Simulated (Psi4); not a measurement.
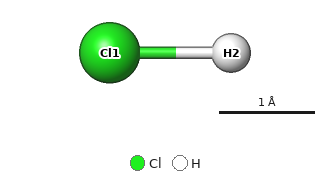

*The input geometry (ball-and-stick view, seen on its broad side; atoms are numbered from 1 in the order of the input).*

Bond lengths as drawn: Cl–H 1.28 Å.

## HCl (charge +1): single-point calculation

System: HCl, charge +1, multiplicity 2.
Method: SVWN5/def2-TZVPPD, UKS (Psi4 1.11).

The run did not end well. The geometry is that of the parent species in another charge or spin state. The geometry comes from this level: PBE0-D4/def2-TZVP.

**What the program printed**
```
=> Loading Basis Set <=

    Name: DEF2-TZVPPD
    Role: ORBITAL
    Keyword: BASIS

         ---------------------------------------------------------
                                   SCF
                              UKS Reference
                        1 Threads,   1525 MiB Core
         ---------------------------------------------------------

  ==> Geometry <==

    Molecular point group: c1
    Full point group: C_inf_v

    Geometry (in Angstrom), charge = 1, multiplicity = 2:

       Center              X                  Y                   Z               Mass
    ------------   -----------------  -----------------  -----------------  -----------------
         CL          -0.000000000000     0.000000000000     0.035823152977    34.968852682000
         H            0.000000000000    -0.000000000000    -1.242968292099     1.007825032230

  Running in c1 symmetry.

  Rotational constants: A = ************  B =     10.52329  C =     10.52329 [cm^-1]
  Rotational constants: A = ************  B = 315480.32967  C = 315480.32967 [MHz]
  Nuclear repulsion =    7.034776949773979

  Charge       = 1
  Multiplicity = 2
  Electrons    = 17
  Nalpha       = 9
  Nbeta        = 8

  ==> Algorithm <==

  SCF Algorithm Type is PK.
  DIIS enabled.
  MOM disabled.
  Fractional occupation disabled.
  Guess Type is SAD.
  Energy threshold   = 1.00e-09
  Density threshold  = 1.00e-08
  Integral threshold = 1.00e-12

  ==> Primary Basis <==

  Basis Set: DEF2-TZVPPD
    Blend: DEF2-TZVPPD
    Number of shells: 24
    Number of basis functions: 68
    Number of Cartesian functions: 76
    Spherical Harmonics?: true
    Max angular momentum: 3

  ==> DFT Potential <==

   => LibXC <=

    Version 7.1.2

   => Composite Functional: SVWN5 <=

    Slater exchange
    Vosko, Wilk & Nusair (VWN5)

    Deriv               =              1
    GGA                 =          FALSE
    Meta                =          FALSE

    Exchange Hybrid     =          FALSE
    MP2 Hybrid          =          FALSE

   => Exchange Functionals <=

    1.0000         XC_LDA_X

   => Correlation Functionals <=

    1.0000     XC_LDA_C_VWN

   => LibXC Density Thresholds  <==

    XC_LDA_C_VWN:  1.00E-15
    XC_LDA_X:  1.00E-15

   => Molecular Quadrature <=

    Radial Scheme          =       TREUTLER
    Pruning Scheme         =           NONE
    Nuclear Scheme         =       TREUTLER

    Blocking Scheme        =         OCTREE
    BS radius alpha        =              1
    Pruning alpha          =              1
    Radial Points          =             99
    Spherical Points       =            590
    Total Points           =         113696
    Total Blocks           =            920
    Max Points             =            256
    Max Functions          =             68
    Weights Tolerance      =       1.00E-15

  ==> Integral Setup <==

  Using in-core PK algorithm.
   Calculation information:
      Number of atoms:                   2
      Number of AO shells:              24
      Number of primitives:             39
      Number of atomic orbitals:        76
      Number of basis functions:        68

      Integral cutoff                 1.00e-12
      Number of threads:                 1

  Performing in-core PK
  Using 5506062 doubles for integral storage.
  We computed 45150 shell quartets total.
  Whereas there are 45150 unique shell quartets.

  ==> DiskJK: Disk-Based J/K Matrices <==

    J tasked:                  Yes
    K tasked:                   No
    wK tasked:                  No
    Memory [MiB]:             1093
    Schwarz Cutoff:          1E-12

  Cached 100.0% of DFT collocation blocks in 0.050 [GiB].

  Minimum eigenvalue in the overlap matrix is 1.8704413589E-03.
  Reciprocal condition number of the overlap matrix is 4.1458187862E-04.
    Using symmetric orthogonalization.

  ==> Pre-Iterations <==

  SCF Guess: Superposition of Atomic Densities via on-the-fly atomic UHF (no occupation information).

   -------------------------
    Irrep   Nso     Nmo
   -------------------------
     A         68      68
   -------------------------
    Total      68      68
   -------------------------

  ==> Iterations <==

                        Total Energy        Delta E     RMS |[F,P]|

   @UKS iter SAD:  -459.23320159300465   -4.59233e+02   0.00000e+00
   @UKS iter   1:  -458.83535367519369    3.97848e-01   2.62032e-03 DIIS/ADIIS
   @UKS iter   2:  -458.83272330746070    2.63037e-03   2.32992e-03 DIIS/ADIIS
   @UKS iter   3:  -458.84126471047614   -8.54140e-03   1.20032e-03 DIIS/ADIIS
   @UKS iter   4:  -458.84033355467659    9.31156e-04   1.32648e-03 DIIS/ADIIS
   @UKS iter   5:  -458.84132284897197   -9.89294e-04   1.14134e-03 DIIS/ADIIS
   @UKS iter   6:  -458.84114353532505    1.79314e-04   1.17742e-03 DIIS/ADIIS
   @UKS iter   7:  -458.84176299721594   -6.19462e-04   1.04844e-03 DIIS/ADIIS
   @UKS iter   8:  -458.83979570628458    1.96729e-03   1.41708e-03 DIIS/ADIIS
   @UKS iter   9:  -458.83950500455137    2.90702e-04   1.46354e-03 DIIS/ADIIS
[... 81 lines of further cycles ...]
   @UKS iter  91:  -458.82993289283888   -7.23115e-04   2.56130e-03 DIIS/ADIIS
   @UKS iter  92:  -458.84147780539206   -1.15449e-02   1.11192e-03 DIIS/ADIIS
   @UKS iter  93:  -458.83780104976159    3.67676e-03   1.71239e-03 DIIS/ADIIS
   @UKS iter  94:  -458.83549589650534    2.30515e-03   1.99843e-03 DIIS/ADIIS
   @UKS iter  95:  -458.83861833759960   -3.12244e-03   1.59832e-03 DIIS/ADIIS
   @UKS iter  96:  -458.84075450702261   -2.13617e-03   1.25262e-03 DIIS/ADIIS
   @UKS iter  97:  -458.83906637934990    1.68813e-03   1.53225e-03 DIIS/ADIIS
   @UKS iter  98:  -458.84014730855688   -1.08093e-03   1.35992e-03 DIIS/ADIIS
   @UKS iter  99:  -458.84094286565073   -7.95557e-04   1.21720e-03 DIIS/ADIIS
   @UKS iter 100:  -458.84087904253494    6.38231e-05   1.22930e-03 DIIS/ADIIS

PsiException: Could not converge SCF iterations in 100 iterations.

  Failed to converge.
```

The run was set up as follows.

**Input file (calc.py)**
```python
import psi4

psi4.set_memory(1600000000)
psi4.set_num_threads(1)
psi4.core.set_output_file('output.dat', False)

with open('clh.xyz') as f:
    atoms = ''.join(f.readlines()[2:])
mol = psi4.geometry('1 2\n' + atoms + 'symmetry c1')

options = {'basis': 'def2-TZVPPD', 'reference': 'uks', 'puream': True, 'e_convergence': 1e-09, 'd_convergence': 1e-08, 'scf_type': 'pk', 'dft_radial_points': 99, 'dft_spherical_points': 590, 'maxiter': 100}
psi4.set_options(options)

e_tot = psi4.energy('scf', dft_functional={"name": "SVWN5", "x_functionals": {"LDA_X": {}}, "c_functionals": {"LDA_C_VWN": {}}})
print('E =', round(e_tot, 9))
for k, v in sorted(psi4.core.scalar_variables().items()):
    print(f'{k:45s} {v:18.10f}')
```

**File clh.xyz**
```
2
ClH
Cl     0.546000    -0.178500     0.280800
H     -0.546000     0.178500    -0.280800
```

Launch command:
```bash
python calc.py
```

**What the run reported**

- outcome: not converged
- hardware: 1 thread of Intel Xeon @ 2.50GHz (Skylake/Cascade Lake), 160 GiB of memory available, shared host
- wall time: 31 s
- peak memory: 0.3 GiB

The run did not converge: “psi4.driver.p4util.exceptions.SCFConvergenceError: Could not converge SCF iterations in 100 iterations.” Its last values are not results.
